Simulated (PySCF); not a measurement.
**C4H6FNO2S: NMR shielding calculation**

- system: C4H6FNO2S
- method: GIAO BHandHLYP/ANO-RCC-VDZP NMR shielding, non-relativistic, gas phase (PySCF 2.14.0)

The geometry comes from this level: GFN2-xTB. It belongs to a series of runs on one base structure; here: BHandHLYP/ANO-RCC-VDZP; aux def2-qzvpp-jkfit. Figures and captions count atoms from 1; the log counts them from 0 in places.

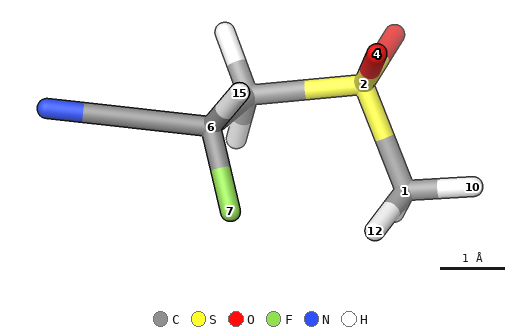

Fig. 1: The input geometry (stick view, seen at a tilt; atoms are numbered from 1 in the order of the input). Bond lengths as drawn: C–C 1.45 to 1.52 Å, C–F 1.38 Å, C–H 1.08 to 1.10 Å, C–N 1.14 Å, C–S 1.81 to 1.84 Å and O–S 1.43 to 1.44 Å.

**The input**
```
{"job": {"kind": "nmr", "xc": "BHandHLYP", "basis": "ANO-RCC-VDZP", "pop": false, "scf": {"aux": "def2-qzvpp-jkfit"}}, "charge": 0, "multiplicity": 1}
C     -2.078805     0.203574    -0.420270
S     -0.898810     0.544313     0.904983
O     -1.474954     0.137276     2.152487
O     -0.418315     1.892160     0.785103
C      0.537434    -0.559550     0.577314
C      1.378809     0.061722    -0.519718
F      0.728700    -0.080525    -1.731936
C      2.692192    -0.557040    -0.602751
N      3.716082    -1.057192    -0.661428
H     -2.905609     0.890912    -0.291135
H     -2.416717    -0.818233    -0.311434
H     -1.596214     0.368349    -1.373980
H      0.163438    -1.541633     0.299550
H      1.089789    -0.619729     1.511759
H      1.478564     1.143587    -0.340455
```

The first line tells a small driver script what to run in PySCF; the rest is the geometry in Å.

Hardware: 1 CPU thread, shared host.

Launched with:
```bash
OMP_NUM_THREADS=1 python <driver script> task.json out
```

**What the program printed**
```
final grid: 133824 points
cycle   1  E = -858.5132728865  dE =  2.223e+00  |g| = 1.233e+00  |ddm| = 5.611e+00
cycle   2  E = -858.0879870452  dE =  4.253e-01  |g| = 1.954e+00  |ddm| = 2.517e+00
cycle   3  E = -858.8312658650  dE = -7.433e-01  |g| = 1.276e-01  |ddm| = 1.560e+00
cycle   4  E = -858.8330123960  dE = -1.747e-03  |g| = 9.939e-02  |ddm| = 1.763e-01
cycle   5  E = -858.8349184892  dE = -1.906e-03  |g| = 2.414e-02  |ddm| = 8.674e-02
cycle   6  E = -858.8350453367  dE = -1.268e-04  |g| = 5.978e-03  |ddm| = 2.275e-02
cycle   7  E = -858.8350520139  dE = -6.677e-06  |g| = 1.816e-03  |ddm| = 5.474e-03
cycle   8  E = -858.8350526721  dE = -6.582e-07  |g| = 4.691e-04  |ddm| = 1.731e-03
cycle   9  E = -858.8350527239  dE = -5.173e-08  |g| = 1.361e-04  |ddm| = 5.682e-04
cycle  10  E = -858.8350527278  dE = -3.937e-09  |g| = 8.085e-05  |ddm| = 1.858e-04
cycle  11  E = -858.8350527293  dE = -1.487e-09  |g| = 2.838e-05  |ddm| = 9.264e-05
cycle  12  E = -858.8350527295  dE = -2.156e-10  |g| = 7.990e-06  |ddm| = 3.644e-05
converged SCF energy = -858.8350527295

GIAO shielding tensors (ppm)
atom      isotropic    diamagn.    paramagn.     s11        s22        s33       span
  0 C      144.998     244.886     -99.888    119.579    123.101    192.315     72.737
  1 S      257.722    1065.296    -807.574    121.773    251.461    399.932    278.159
  2 O      137.097     390.764    -253.667     86.459    118.643    206.189    119.730
  3 O      139.296     395.339    -256.042     79.832    121.419    216.638    136.806
  4 C      126.771     248.974    -122.203    100.742    118.769    160.804     60.062
  5 C      113.508     241.638    -128.130     82.426     98.572    159.527     77.101
  6 F      404.251     473.763     -69.512    376.287    405.315    431.151     54.864
  7 C       77.791     259.570    -181.779    -35.956    -32.100    301.429    337.385
  8 N      -36.707     333.458    -370.165   -198.167   -177.851    265.898    464.065
  9 H       29.271      28.076       1.195     26.798     27.100     33.914      7.116
 10 H       29.607      30.730      -1.124     27.034     27.719     34.067      7.032
 11 H       29.246      32.068      -2.822     25.120     30.533     32.085      6.965
 12 H       28.766      33.849      -5.083     26.397     29.194     30.705      4.308
 13 H       29.188      32.459      -3.271     25.200     29.698     32.666      7.466
 14 H       25.902      31.090      -5.188     22.399     27.093     28.214      5.815
```

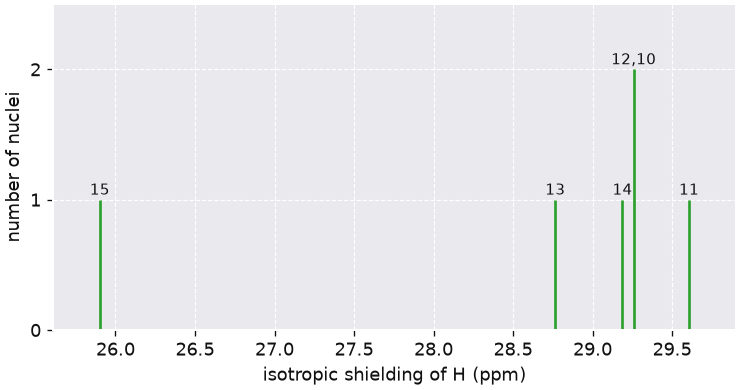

Fig. 2: Isotropic shieldings of the hydrogen nuclei in this fixed geometry, labelled by atom number; shielding grows to the right, so chemical shift grows to the left. The least shielded is H15 (25.9 ppm), the most shielded H11 (29.6 ppm).

**Summary**

| quantity | value |
| --- | --- |
| outcome | converged |
| total energy | −858.835053 hartree |
| HOMO | −10.35 eV |
| LUMO | 0.33 eV |
| dipole moment | 3.20 D |
| isotropic shielding, C | 77.8 to 145.0 ppm |
| isotropic shielding, S | 257.7 ppm |
| isotropic shielding, O | 137.1 to 139.3 ppm |
| isotropic shielding, F | 404.3 ppm |
| isotropic shielding, N | −36.7 ppm |
| wall time | 32 s |
| peak memory | 0.75 GiB |

**Remarks**

Settings chosen away from the usual ones: BHandHLYP/ANO-RCC-VDZP; aux def2-qzvpp-jkfit.

Hardware: one thread of Arm Neoverse V2. The machine was shared with other jobs.
